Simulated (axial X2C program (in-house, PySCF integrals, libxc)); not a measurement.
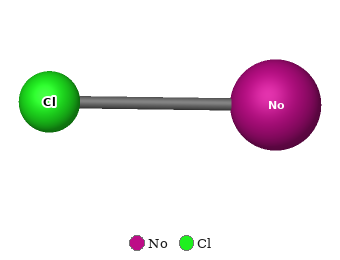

Figure 1. The molecule at the reference distance of 2.398 Å.

Run report: NoCl⁺, relativistic diatomic calculation

NoCl⁺, single determinant with Ω = 0. The distance is the PBE0 minimum at charge 1. Computed at this level: expectation values, HF and Kohn-Sham, two-component X2C with atomic mean-field Coulomb and Gaunt terms, No dyall-cv3z, Cl dyall-av3z (cores contracted) (axial X2C program (in-house, PySCF integrals, libxc)).

**The program's output**
```
two-component X2C + atomic mean field  PBE0
basis functions 280  fitting functions 1277  grid points 5081
iter        total energy     max residual
   1     -37152.231875090     2.40e-05
   2     -37152.231875070     4.31e-05
   3     -37152.231875111     5.50e-06
   4     -37152.231875111     9.21e-07
converged
one-electron -50958.98750051  Coulomb 14091.69732588  exact exchange -152.88358475  xc functional -470.32567479  nuclear repulsion 382.64940940  atomic mean-field constant -44.38185033
```

**Expectation values by level of theory**

```
                                             quantity   PBE0     HF  TPSSh    LDA   BP86
effective field for an electron dipole moment (GV/cm)      –      –      –      –      –
           field gradient at the first nucleus (a.u.)  −7.59  −7.60  −7.50  −7.69  −7.74
          field gradient at the second nucleus (a.u.)  0.813  0.389  0.814   1.03  0.953
                           A∥/gI, first nucleus (MHz)      –      –      –      –      –
                          A∥/gI, second nucleus (MHz)      –      –      –      –      –
```

Each column comes from one determinant, in a basis with contracted cores. A dash marks a value that vanishes by symmetry, wasn't computed or didn't converge. The levels disagree widely: the field gradient at the second nucleus runs from 0.389 to 1.03 a.u. These values aren't reliable properties of the molecule.

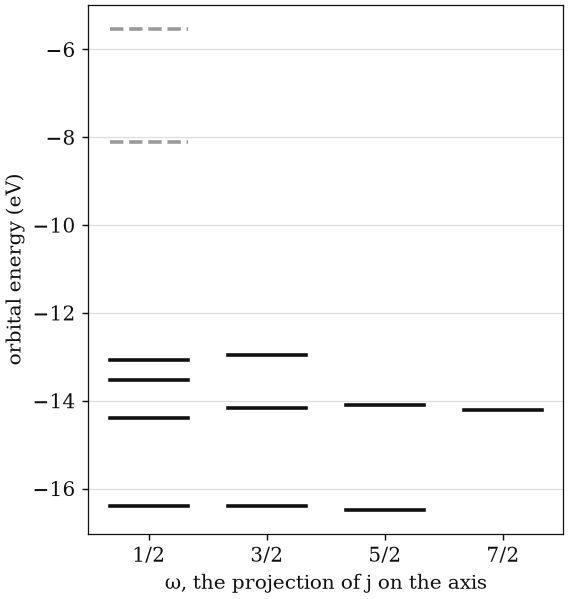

Figure 2. Orbital energies (PBE0) near the frontier at 2.40 Å, filled (solid) and empty (dashed); the Kramers partners at −ω are degenerate and not drawn. The highest filled spinor (3/2; 73 % Cl p, 14 % No f) lies at −12.96 eV, the lowest empty one (1/2; 64 % No s, 10 % No d) at −8.11 eV.

**Input**
```
{"zs": [102, 17], "q": 1, "bas": ["dyall-cv3z", "dyall-av3z"], "r0": 2.75, "levels": ["PBE0", "HF", "TPSSh", "LDA", "BP86"], "nst": 2}
```

The line is the task of a batch: nuclear charges, charge, bases, the levels to run, a first guess of the distance and further settings. This report covers the levels named above. The log is that of the reference distance, started from orbitals converged before.

Launched within a batch (the task file carries these settings):
```bash
python <driver script> task.json out
```

**Results in brief**

- outcome: converged; the levels of theory disagree widely
- hardware: 1 thread of Arm Neoverse N1, 16 GiB of memory available, shared host
- wall time: 6.9 s
- peak memory: 0.59 GiB
